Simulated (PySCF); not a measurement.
**Run report: C$_{2}$H$_{7}$ClSi, geometry relaxation**

System: C$_{2}$H$_{7}$ClSi.
Method: PBE0-D3(BJ)/def2-SVP geometry optimisation, gas phase (PySCF 2.14.0).

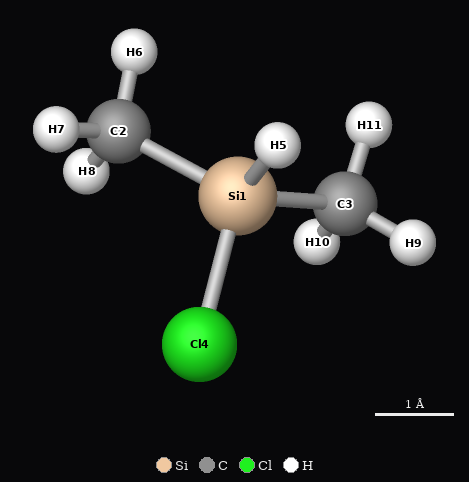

**Figure 1.** The starting structure (ball-and-stick view, seen at an oblique angle; atoms are numbered from 1 in the order of the input).

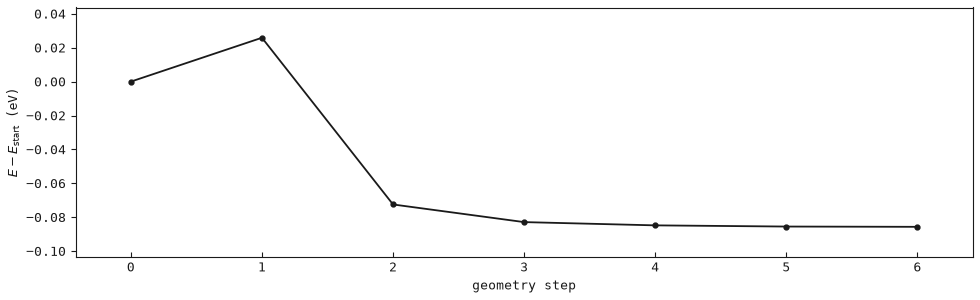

**Figure 2.** Progress of the relaxation, step by step (steps are counted from 0).

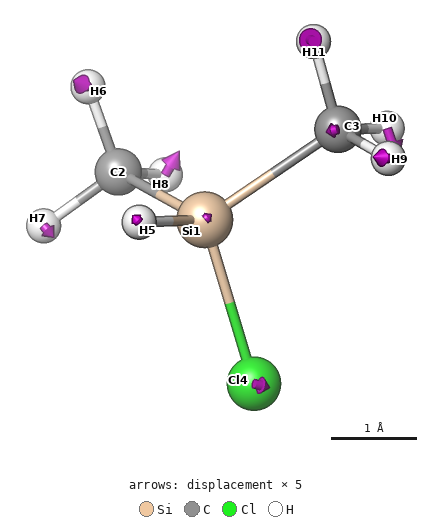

**Figure 3.** The starting structure with the displacements as pink arrows, magnified 5 times (ball-and-stick view, seen at a tilt). The two geometries are laid on each other by the best rigid fit. H10 moves most after the best rigid fit: 0.085 Å. Largest moves by element: H 0.085 Å, Cl 0.046 Å, C 0.033 Å, Si 0.022 Å. Distances before and after: Si1–C3 1.919 → 1.867 Å, Si1–Cl4 2.053 → 2.085 Å, C3–H10 1.074 → 1.101 Å, Si1–H5 1.469 → 1.493 Å. Among the angles that change: H7–C2–H8 106.1° → 108.2°, H9–C3–H10 110.2° → 108.2°. Over 6 geometry steps the energy falls by 0.086 eV. Largest force component: 1.5 eV/Å at the start, 0.014 eV/Å at the end. (Atoms are counted from 1 in the order of the input.)

These pictures come from the run below.

## The input
```
{"job": {"xc": "PBE0", "basis": "def2-SVP", "d3": "d3bj", "grid": 2, "kind": "geom", "shake": 0.01}, "charge": 0, "multiplicity": 1}
Si    -0.004437     0.697313     0.022880
C      1.563801    -0.309286     0.119989
C     -1.570785    -0.411072    -0.001529
Cl     0.038207     1.790882    -1.713923
H     -0.101485     1.680289     1.109611
H      1.602172    -0.878294     1.037847
H      2.460166     0.328420     0.098455
H      1.663753    -0.995862    -0.714035
H     -2.468244     0.171061    -0.081987
H     -1.515511    -1.121842    -0.804934
H     -1.634950    -0.980108     0.937925
```

The first line tells a small driver script what to run in PySCF; the rest is the geometry in Å.

Launched with:
```bash
OMP_NUM_THREADS=1 python <driver script> task.json out
```

## What the program printed
```
step   0  E = -829.52835194  max force = 0.028456
step   1  E = -829.52740086  max force = 0.020082
step   2  E = -829.53101530  max force = 0.006403
step   3  E = -829.53139778  max force = 0.002149
step   4  E = -829.53146842  max force = 0.001067
step   5  E = -829.53149412  max force = 0.000528
step   6  E = -829.53150019  max force = 0.000278
optimisation converged
```

## Trajectory as extended XYZ (Å, eV, eV/Å), 7 frames, from step=0 to step=6
```
11
Properties=species:S:1:pos:R:3:forces:R:3 step=0 energy=-22572.61620
Si   -0.0044    0.6973    0.0229   -0.7436  -0.9774   0.0194
C     1.5638   -0.3093    0.1200    0.1707   0.6636  -0.1284
C    -1.5708   -0.4111   -0.0015    1.4633   0.4422   0.9241
Cl    0.0382    1.7909   -1.7139    0.0102   0.3123  -0.5452
H    -0.1015    1.6803    1.1096    0.0290   0.2314   0.3963
H     1.6022   -0.8783    1.0378   -0.0341  -0.4315   0.6393
H     2.4602    0.3284    0.0985   -0.0531   0.1463   0.0273
H     1.6638   -0.9959   -0.7140   -0.1187  -0.3798  -0.4420
H    -2.4682    0.1711   -0.0820   -0.7831   0.5800  -0.1996
H    -1.5155   -1.1218   -0.8049    0.0017  -0.5582  -0.7878
H    -1.6349   -0.9801    0.9379    0.0577  -0.0289   0.0966
11
Properties=species:S:1:pos:R:3:forces:R:3 step=1 energy=-22572.59032
Si   -0.4113    0.4858   -0.0506    0.6337   1.0326   0.0681
C     1.3934    0.7249    0.3855    0.0986  -0.8808  -0.1670
C    -0.9835   -1.2780   -0.1987   -0.3971   0.0664  -0.0062
Cl   -0.6822    1.5049   -1.8688   -0.1315  -0.2726   0.1535
H    -1.1533    1.2705    0.9849   -0.3435  -0.2533  -0.1043
H     1.5892    0.2771    1.3747    0.0329   0.0360   0.0022
H     1.7728    1.7522    0.3851   -0.2284   0.1806  -0.0549
H     1.9694    0.1433   -0.3541    0.2028   0.0814   0.0684
H    -2.0735   -1.1925   -0.3573    0.0462  -0.2636  -0.0264
H    -0.5569   -1.8600   -1.0304    0.0711   0.2188  -0.0098
H    -0.8220   -1.8396    0.7334    0.0153   0.0545   0.0764
11
Properties=species:S:1:pos:R:3:forces:R:3 step=2 energy=-22572.68867
Si   -0.4060    0.5225   -0.0411    0.2179   0.3049  -0.0164
C     1.4106    0.6840    0.3791    0.0329  -0.3293  -0.0816
C    -0.9851   -1.2396   -0.1877   -0.2921  -0.0156   0.0160
Cl   -0.7226    1.4802   -1.8751   -0.0110  -0.0837   0.1054
H    -1.2320    1.2459    0.9723   -0.0187  -0.0185  -0.0352
H     1.6113    0.2429    1.3701   -0.0201   0.0581  -0.0011
H     1.7584    1.7253    0.3791   -0.0604   0.0760   0.0113
H     2.0121    0.1224   -0.3565   -0.0215   0.0694   0.0254
H    -2.0731   -1.2159   -0.3679    0.0450  -0.1002  -0.0164
H    -0.5166   -1.7862   -1.0178    0.0862   0.0349  -0.0135
H    -0.8148   -1.7930    0.7492    0.0417   0.0039   0.0060
11
Properties=species:S:1:pos:R:3:forces:R:3 step=3 energy=-22572.69908
Si   -0.4035    0.5360   -0.0359   -0.0379  -0.0271  -0.0370
C     1.4121    0.6675    0.3753    0.0315  -0.0625  -0.0078
C    -0.9921   -1.2310   -0.1842   -0.1105   0.0388   0.0200
Cl   -0.7276    1.4785   -1.8694    0.0064  -0.0055   0.0172
H    -1.2370    1.2578    0.9700    0.0284   0.0305   0.0094
H     1.6118    0.2343    1.3689   -0.0051   0.0247   0.0057
H     1.7464    1.7155    0.3767   -0.0083   0.0025   0.0145
H     2.0150    0.1150   -0.3625   -0.0111   0.0228  -0.0077
H    -2.0763   -1.2431   -0.3779    0.0196  -0.0195  -0.0144
H    -0.4946   -1.7600   -1.0102    0.0540   0.0014   0.0059
H    -0.8120   -1.7820    0.7527    0.0331  -0.0061  -0.0058
11
Properties=species:S:1:pos:R:3:forces:R:3 step=4 energy=-22572.70100
Si   -0.4074    0.5396   -0.0348   -0.0549  -0.0524  -0.0109
C     1.4095    0.6594    0.3734    0.0099   0.0118   0.0058
C    -0.9953   -1.2277   -0.1826   -0.0317   0.0181   0.0132
Cl   -0.7298    1.4803   -1.8675    0.0045   0.0103  -0.0100
H    -1.2322    1.2708    0.9717    0.0255   0.0215   0.0088
H     1.6091    0.2293    1.3680    0.0003   0.0009   0.0021
H     1.7409    1.7086    0.3771    0.0063  -0.0048   0.0073
H     2.0112    0.1108   -0.3672   -0.0002   0.0034  -0.0085
H    -2.0766   -1.2579   -0.3854    0.0064  -0.0036  -0.0119
H    -0.4788   -1.7479   -1.0033    0.0223  -0.0029   0.0091
H    -0.8084   -1.7769    0.7543    0.0118  -0.0021  -0.0049
11
Properties=species:S:1:pos:R:3:forces:R:3 step=5 energy=-22572.70170
Si   -0.4121    0.5411   -0.0345   -0.0195  -0.0229   0.0062
C     1.4066    0.6552    0.3719   -0.0051   0.0271   0.0015
C    -0.9974   -1.2265   -0.1812    0.0101   0.0030   0.0058
Cl   -0.7317    1.4834   -1.8668   -0.0004   0.0058  -0.0123
H    -1.2258    1.2821    0.9740    0.0087   0.0045   0.0032
H     1.6066    0.2242    1.3660    0.0019  -0.0108  -0.0018
H     1.7388    1.7042    0.3789    0.0046  -0.0045   0.0017
H     2.0070    0.1094   -0.3718    0.0033  -0.0034  -0.0024
H    -2.0761   -1.2690   -0.3933    0.0000   0.0017  -0.0078
H    -0.4660   -1.7421   -0.9960    0.0020  -0.0026   0.0048
H    -0.8079   -1.7736    0.7564   -0.0058   0.0021   0.0012
11
Properties=species:S:1:pos:R:3:forces:R:3 step=6 energy=-22572.70187
Si   -0.4138    0.5413   -0.0344    0.0012  -0.0003   0.0059
C     1.4056    0.6548    0.3710   -0.0048   0.0143  -0.0025
C    -0.9975   -1.2264   -0.1805    0.0125  -0.0029   0.0023
Cl   -0.7329    1.4848   -1.8666   -0.0021  -0.0005  -0.0061
H    -1.2236    1.2851    0.9752    0.0006  -0.0015   0.0010
H     1.6062    0.2205    1.3636    0.0011  -0.0084  -0.0026
H     1.7390    1.7033    0.3808    0.0013  -0.0017   0.0016
H     2.0053    0.1105   -0.3745    0.0016  -0.0015  -0.0003
H    -2.0749   -1.2716   -0.3983   -0.0010   0.0016  -0.0054
H    -0.4604   -1.7421   -0.9914   -0.0010  -0.0020   0.0030
H    -0.8107   -1.7717    0.7587   -0.0094   0.0029   0.0030
```

## Results in brief

- outcome: converged
- total energy: −829.531500 hartree
- dipole moment: 2.14 D
- point group: C1
- hardware: 1 CPU thread, shared host
- wall time: 28 s
- peak memory: 0.52 GiB

Hardware used: one thread of Arm Neoverse V2. The machine was shared with other jobs.
